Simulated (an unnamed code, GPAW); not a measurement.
# C2 in line between two Ag chains: relaxation, then transmission at several levels, part 2 of 4

Wanted: T(E) of C2 in line between two Ag chains at a relaxed geometry in two programs, beside the unrelaxed structure.

GPAW 26.7.0 and the unnamed code; unnamed-code plane waves; relaxation of the junction with the lead ends held (the session's first sound run).

So far. Step 2 (Relaxing the atoms): The relaxation lowered the energy of the cell by 0.412 eV.

**3. Plane-wave reference (PBE)**

Plane waves give the reference curve, free of the bias of atom-centred orbitals.

This step: unnamed-code plane waves; Landauer transmission by layers, zero bias (unnamed code).

The input, input.yaml:

```yaml
crystal:
  lattice:
    - [9.0, 0.0, 0.0]
    - [0.0, 9.0, 0.0]
    - [0.0, 0.0, 39.6484]
  atoms:
    - { symbol: Ag, position: [0.5, 0.5, 0.0335448593] }
    - { symbol: Ag, position: [0.5, 0.5, 0.1006345779] }
    - { symbol: Ag, position: [0.5, 0.5, 0.1677242966] }
    - { symbol: Ag, position: [0.5, 0.5, 0.2348140152] }
    - { symbol: Ag, position: [0.5, 0.5, 0.3019037338] }
    - { symbol: Ag, position: [0.4365958712, 0.4523312127, 0.3677720821] }
    - { symbol: Ag, position: [0.5296034652, 0.5178056545, 0.4334958518] }
    - { symbol: C, position: [0.5077582178, 0.505245873, 0.4843177402] }
    - { symbol: C, position: [0.4945142793, 0.5069232043, 0.5157377223] }
    - { symbol: Ag, position: [0.4761727533, 0.5247181174, 0.5665302489] }
    - { symbol: Ag, position: [0.5526801303, 0.4403501096, 0.6322450735] }
    - { symbol: Ag, position: [0.5, 0.5, 0.6980962662] }
    - { symbol: Ag, position: [0.5, 0.5, 0.7651859848] }
    - { symbol: Ag, position: [0.5, 0.5, 0.8322757034] }
    - { symbol: Ag, position: [0.5, 0.5, 0.8993654221] }
    - { symbol: Ag, position: [0.5, 0.5, 0.9664551407] }
kpoints:
  mp_grid: { grid: [1, 1, 2] }
hamiltonian:
  xc: pbe
scf:
  occupations: { method: fermi_dirac, width: 0.1 }
output:
  transmission:
    leads: [[0, 1]]
    e_range: [-2, 2]
    de: 0.025
    kmesh: [1, 1]
    reduced_basis: true
  write_potential: true
  write_density: true
  volumetric_format: npy
  elf: true
```

On the command line:

```sh
dft run input.yaml --threads 4 --pin off --max-ram 8192MiB --backend cpu --events-out ev --progress --plain --runs-dir out
```

Numbers of over 12 decimals in the logs are rounded to 6 here.

Output:

```text
[...]
Crystal: 16 atoms, lattice volume = 3211.520 Å³
Basis set: ecut = 420 eV, 62705 PW (Γ)
Bands: 165, of which v1, the nominal top of the filled ones, is band 137 counted from 1 (136 counted from 0)
Symmetry: 1 space group operations
[...]
k-points: 2
[...]
SCF iter   1: F=—  HF=-106746.609723 eV  |F-HF|=—  |Δ(HF+E_count)|=         —  Δρ=2.23e-3  dr2=2.53e0  ethr=1.77e-3  ⟨swp⟩=9.0  Hψ=1396  notcnv=0  defer=7
[...]
SCF iter  13: F=-106746.390162 eV  HF=-106746.390162 eV  |F-HF|=2.91e-11  |Δ(HF+E_count)|=   8.75e-9  Δρ=1.08e-7  dr2=6.75e-10  ethr=3.65e-11  ⟨swp⟩=15.5  Hψ=1155  notcnv=0
SCF 1 converged in 13 iterations: F = -106746.390162 eV  dr2 = 6.75e-10
[...]
transmission: 50 of 300 steps passed
transmission: 100 of 300 steps passed
[...]
transmission: 300 of 300 steps passed
WARN: The output density's exchange-correlation potential varies sharply where the density is thin. Do not read a vacuum level from v_tot or v_xc, or from such a field of the output density. On a cell that repeats whose density bears no net charge and no dipole along the vacuum's axis use v_es (v_loc + v_h of the components); under efield.dipole_correction with no amplitude use v_es + v_field, which holds any externa [...]
SCF converged after 13 iterations
Free energy (F): -106746.390162 eV
[...]
Internal energy: -106746.122706 eV  (E = F + TS)
E sigma→0 (E₀):  -106746.256434 eV
Entropy (-TS):   -0.267456 eV (-16.716 meV/atom)
Fermi energy:    -3.534455 eV
[...]
--- Band table (eV) ---
  k-point 0: bands = [... 133 lower, -3.9966, -3.8880, -3.8314, -3.7454, -3.3683, -3.0112, -2.3915, -1.8730, ... 24 higher]
  k-point 1: bands = [... 133 lower, -4.0858, -3.8552, -3.8360, -3.6932, -3.4451, -2.9323, -2.4761, -1.7741, ... 24 higher]
--- Transmission ---
  basis      : 717 plane waves across, 50 finite elements along
  points     : 1, standing for a mesh of 1 x 1
  filling    : by the input's occupations and mesh, since the crystals that have channels conduct as metals do. If one of these is a semiconductor, that mesh has misplaced its level
  energies   : 161 from -2.000000 to 2.000000 eV about the Fermi level, 0.025000 eV apart; the leads are filled to 0.000000 eV, and channels, transmission and decay are at 0.000000 eV
  crystal 0  : Ag1, at the sites [0, 1], period 2.6600 Å, over 26.60 Å; its Hamiltonian steps by up to 4.7 meV
    offset         : up to 0.0000 Å between an atom of the period and one for which it stands
    filled         : 17.1 meV over the level at which it is neutral
    channels       : 1.000000e0 a spin
    conductance    : 9.5655e13 S/m² at 300 K; may be off by some 0.0 % by where its bands' edges are placed, 0.0 % from the distance to neutral
  junction   : crystal 0 to crystal 0, 0.70 to 37.69 Å
    transmission   : 1.167689e-1 a spin
    error estimate : 1.435450e-5 a spin from the reduction of the transverse basis, at the most 5.020516e-4 at -0.325000 eV
    conductance    : 1.1100e13 S/m² at 300 K (1.1100e13 on every other energy)
    error estimate : 0.0 % from the energy spacing and 0.0 % from band edges of the leads and from resonances (wavevectors taken as independent; lower de), 0.0 % from the reduction of the transverse basis, 0.8 % from the steps of its leads' Hamiltonians or their offsets (lay more layers), 1.3 % from the distance to neutral
    resistance     : 7.9638e-2 Ω µm² beyond half of each lead's own
```

Wall time 1.8 min (4 threads of Arm Neoverse V1, shared host); peak memory 4.7 GiB; 5.3 min of CPU time.

Reading the cycles: dr2 is the Hartree energy of the density residual (eV), the measure of convergence; HF is the Harris–Foulkes estimate of the energy, which meets the free energy F at convergence.

This step gave:

```yaml
free_energy: -106746.3902 eV
lead_level: 0 eV from the Fermi level
transmission_at_the_fermi_level_one_spin: 0.1168
open_channels_of_the_lead_at_the_fermi_level_one_spin: 1
step_of_the_potential_along_the_lead: 4.7 meV
offset_of_the_lead: 0 Å
filling_of_the_lead_less_its_bulk_value_in_size: 17.1 meV
conductance: 0.1160 G₀
```

One spin. The transmission, zone mean by energy, zero at the Fermi level:

```csv
energy (eV),"transmission, zone mean"
-2.000,0.00780
-1.800,9.6e-4
-1.600,0
-1.400,0
-1.200,0
-1.000,0.0209
-0.800,0.877
-0.750,0.988
-0.600,0.488
-0.400,0.337
-0.325,0.486
-0.200,0.106
-0.100,0.123
0.000,0.117
0.200,0.0913
0.400,0.0712
0.600,0.0602
0.800,0.0548
1.000,0.0524
1.200,0.0518
1.400,0.0530
1.600,0.0562
1.800,0.0624
2.000,0.0722
```

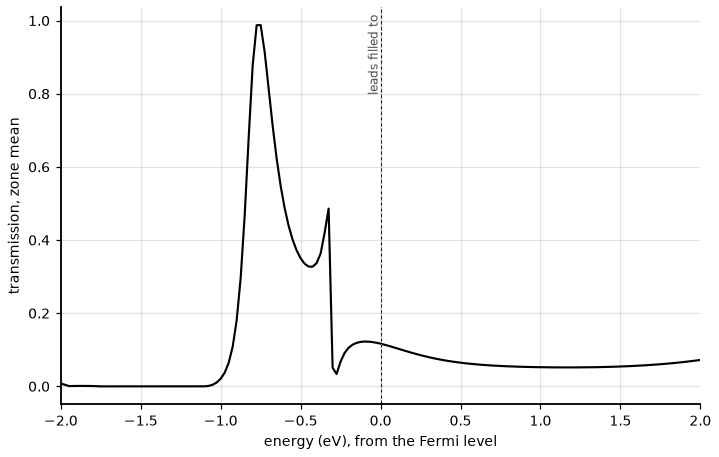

Transmission, zone mean against energy.

One spin. Open channels, zone mean against energy, zero at the Fermi level:

```csv
energy (eV),"open channels, zone mean"
-2.0000,3
-1.7500,0
-1.5000,0
-1.2500,0
-1.0000,1
-0.7500,1
-0.5000,1
-0.2500,1
0.0000,1
0.2500,1
0.5000,1
0.7500,1
1.0000,1
1.2500,1
1.5000,1
1.7500,1
2.0000,1
```

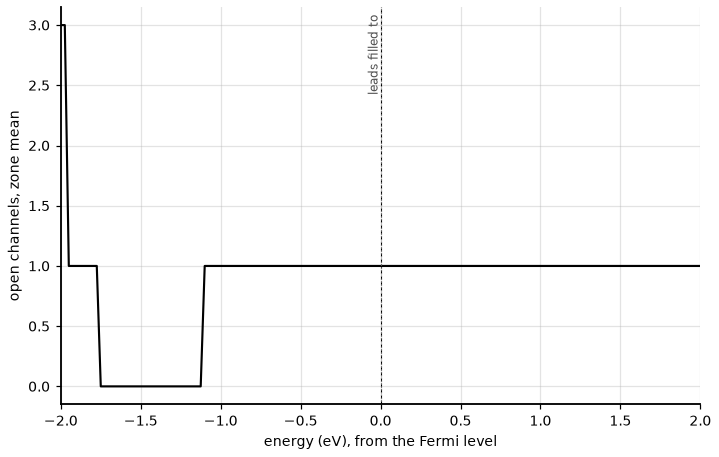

Open channels, zone mean against energy.

Crystal 0, spin -, k parallel (0, 0); distinct values, listed up to 1.5 1/Å. Table of Im kz of the slowest decaying states by energy, zero at the Fermi level:

```csv
energy (eV),decay 1 (Å⁻¹),decay 2 (Å⁻¹),decay 3 (Å⁻¹),decay 4 (Å⁻¹)
-2.000,0.583,0.776,1.34,1.35
-1.500,0.252,0.314,0.314,0.382
-1.000,0.417,0.431,1.09,1.09
-0.500,0.472,0.553,1.18,1.18
0.000,0.500,0.646,1.12,1.17
0.500,0.507,0.719,1.05,1.12
1.000,0.494,0.776,0.987,1.08
1.500,0.462,0.821,0.915,1.03
2.000,0.407,0.837,0.858,0.979
```

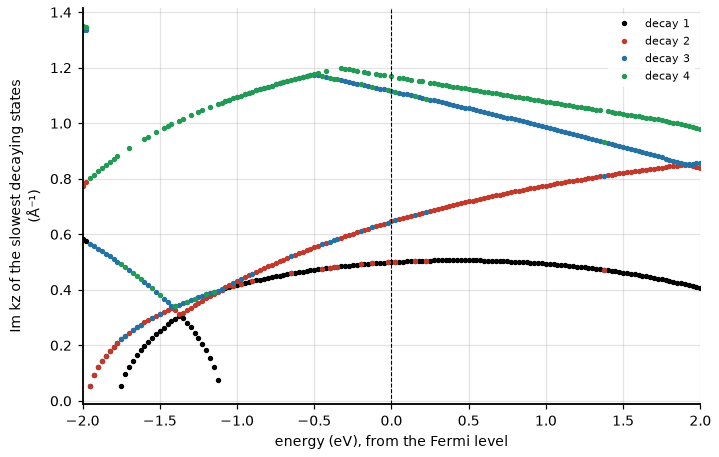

Im kz of the slowest decaying states, plotted against energy.

Crystal 0, spin -, k parallel (0, 0). Re kz of states that move upwards against energy, zero at the Fermi level:

```csv
energy (eV),channel 1 (Å⁻¹),channel 2 (Å⁻¹),channel 3 (Å⁻¹)
-2.0000,-0.0997,-0.0997,0.942
-1.7500,-,-,-
-1.5000,-,-,-
-1.2500,-,-,-
-1.0000,0.198,-,-
-0.7500,0.353,-,-
-0.5000,0.454,-,-
-0.2500,0.531,-,-
0.0000,0.595,-,-
0.2500,0.649,-,-
0.5000,0.697,-,-
0.7500,0.741,-,-
1.0000,0.781,-,-
1.2500,0.817,-,-
1.5000,0.852,-,-
1.7500,0.885,-,-
2.0000,0.917,-,-
```

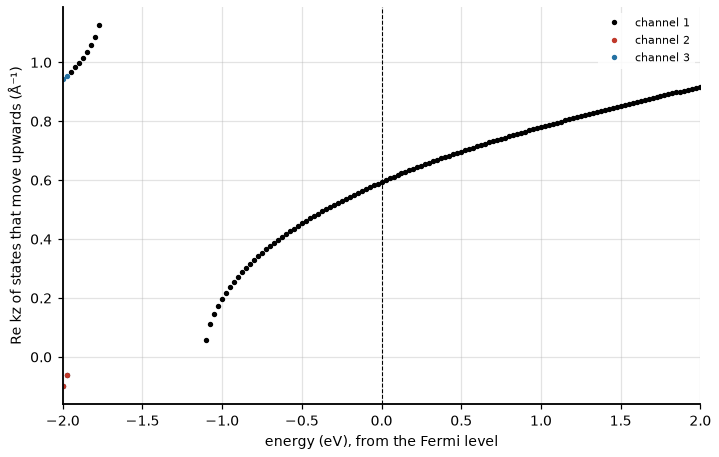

Re kz of states that move upwards against energy.

The electrostatic potential energy of an electron (with the applied field's), less the Fermi level, planar mean oscillates, so the rows of the table below give means over windows of 2.64 Å about each position, cut where the curve ends. Its first 14 maxima inside the range that stand out by 2 % of the span (Å: eV): 2.6: 4.84, 5.3: 4.83, 7.9: 4.85, 10.6: 4.83, 13.4: 4.90, 16.0: 4.96, 18.5: 5.71, 19.8: 5.81, 21.1: 5.71, 23.6: 4.95, 26.3: 4.90, 29.1: 4.83, 31.7: 4.85, 34.4: 4.83. Its first 14 minima: 1.3: 3.55, 4.0: 3.55, 6.6: 3.55, 9.3: 3.58, 11.9: 3.59, 14.5: 3.68, 17.0: 4.02, 19.2: 5.09, 20.4: 5.09, 22.6: 4.02, 25.1: 3.68, 27.8: 3.59, 30.4: 3.58, 33.0: 3.55.

Table of electrostatic potential energy of an electron (with the applied field's), less the Fermi level, planar mean by z; means over each step:

```csv
z (Å),"electrostatic potential energy of an electron (with the applied field's), less the Fermi level, planar mean (eV)"
1.32,4.21
3.96,4.22
6.60,4.22
9.24,4.23
11.88,4.24
14.52,4.33
17.16,4.70
19.80,5.41
22.44,4.71
25.08,4.33
27.72,4.25
30.36,4.23
33.00,4.22
35.64,4.22
38.28,4.19
```

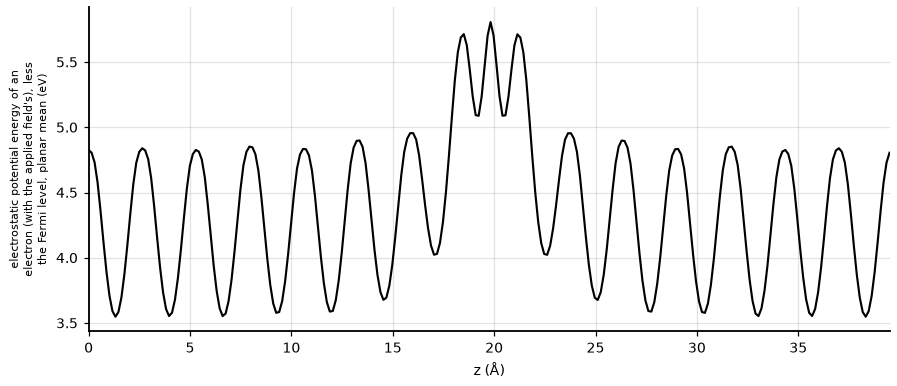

Electrostatic potential energy of an electron (with the applied field's), less the Fermi level, planar mean against z.

The valence density, planar mean oscillates, so the rows of the table below give means over windows of 2.64 Å about each position, cut where the curve ends. Its first 14 maxima inside the range that stand out by 2 % of the span (Å: e/Å³): 1.3: 0.235, 4.0: 0.235, 6.6: 0.234, 9.3: 0.232, 12.0: 0.231, 14.5: 0.234, 17.2: 0.235, 20.0: 0.0430, 22.5: 0.235, 25.1: 0.234, 27.6: 0.231, 30.4: 0.232, 33.0: 0.234, 35.7: 0.235. Its minima: 2.6: 0.0113, 5.3: 0.0112, 7.9: 0.0114, 10.6: 0.0112, 13.2: 0.0121, 15.9: 0.0105, 18.4: 0.0202, 21.3: 0.0203, 23.8: 0.0105, 26.4: 0.0121, 29.1: 0.0112, 31.7: 0.0114, 34.4: 0.0112, 37.0: 0.0113.

Valence density, planar mean against z; means over each step:

```csv
z (Å),"valence density, planar mean (e/Å³)"
1.32,0.0888
3.96,0.0888
6.60,0.0887
9.24,0.0888
11.88,0.0887
14.52,0.0889
17.16,0.0893
19.80,0.0369
22.44,0.0895
25.08,0.0889
27.72,0.0887
30.36,0.0888
33.00,0.0887
35.64,0.0888
38.28,0.0917
```

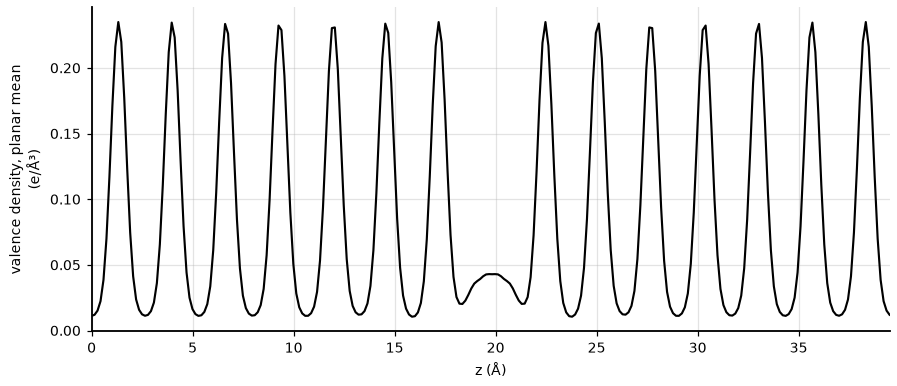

Valence density, planar mean against z.

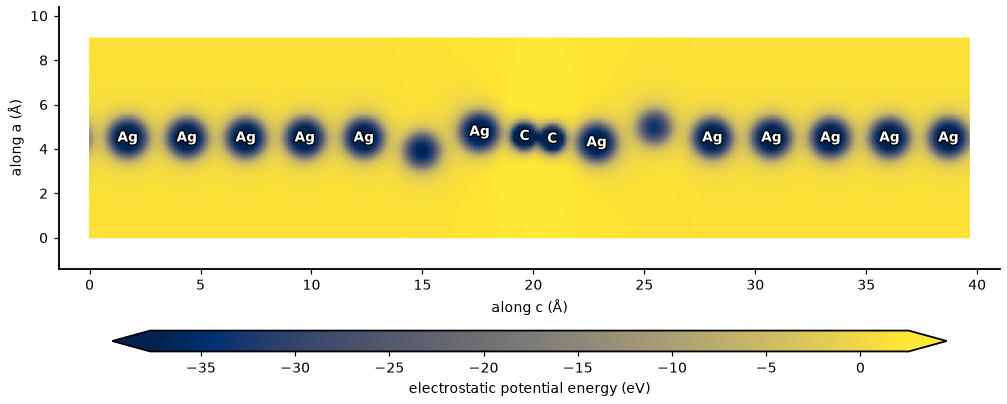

Electrostatic potential energy in the ca plane at fractional y = 0.505, with atoms of Ag and C within 0.2 Å of it. With pseudopotentials it is smooth inside the atoms' cores, unlike the true potential.

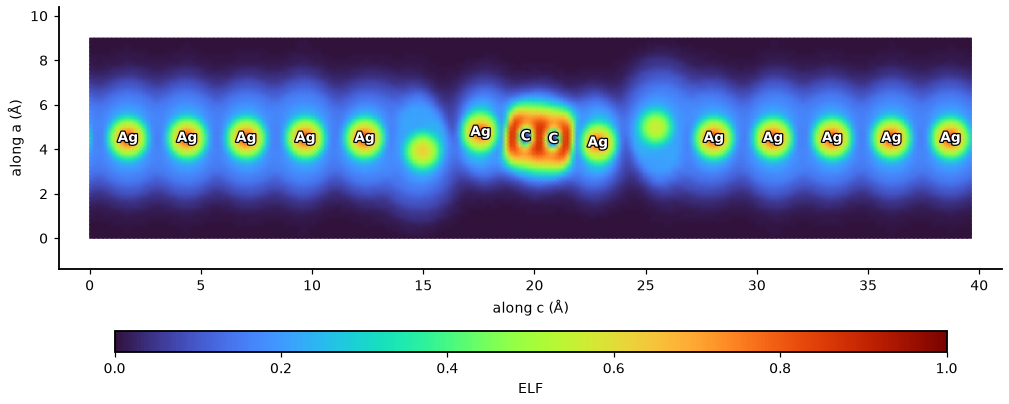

ELF in the ca plane at fractional y = 0.505, with atoms of Ag and C within 0.2 Å of it. It is the smooth field of the valence electrons, not physical close to the nuclei.

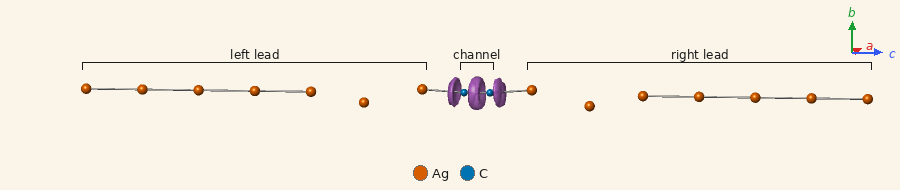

Surface of ELF = 0.79.

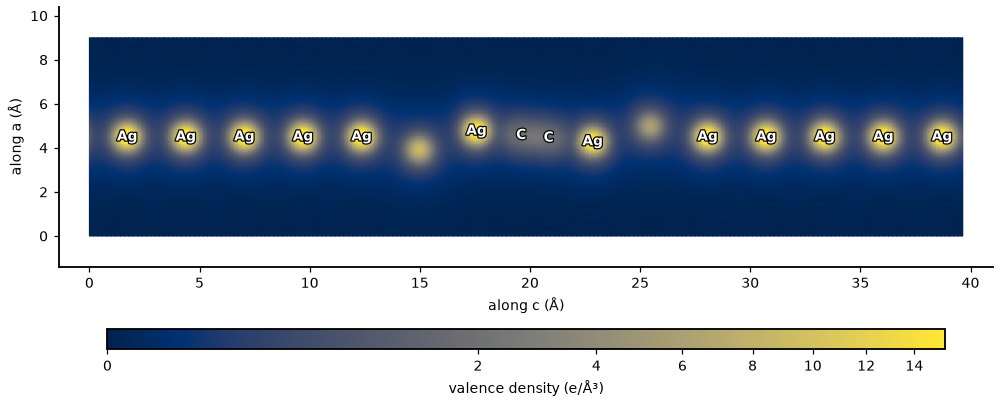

Valence density in the ca plane at fractional y = 0.505, with atoms of Ag and C within 0.2 Å of it. It is the smooth field of the valence electrons, not physical close to the nuclei. The colour scale is stretched toward low values.

T at the Fermi level is 0.117 of 1 open channels a spin.

(Continued in part 3 of 4.)

[Logs are printed without paths, hosts, clocks, repeated set-up lines and the standing remarks that a program may print on its own settings, such as how far it seeks lower states.]

[Hosts, paths, dates, database ids (printed as entryN), source tags and the programs' standing remarks are cut or masked in the printed files.]
